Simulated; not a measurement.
Pu³⁴⁺ (Z = 94, 60 electrons); electrons: [Kr] 4d10 4f12 5s2 (4f5/2: 6, 4f7/2: 6). The calculation used the in-house radial solver at this level: Dirac Kohn-Sham, LDA (Slater exchange, Perdew-Wang correlation), spin-unpolarised, spherical densities, finite nucleus.

Wanted: the large and small radial components of the 4f5/2 spinor.

The spinor has κ = 3: the large component has l = 3 and 0 radial nodes, the small one has l = 2. The small component carries 0.29 % of the norm; ⟨r⟩ = 0.318 bohr and the eigenvalue is −1454 eV.

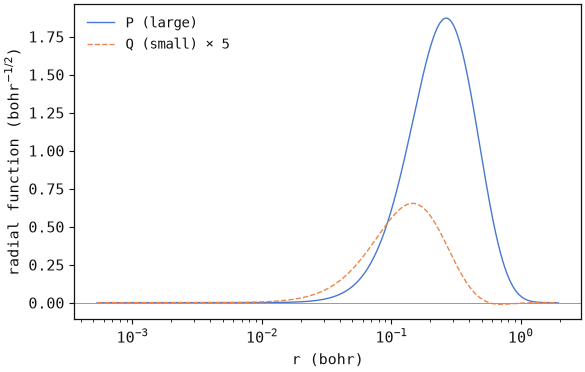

The run behind this took 0.13 s of wall time on one thread (processor not recorded).
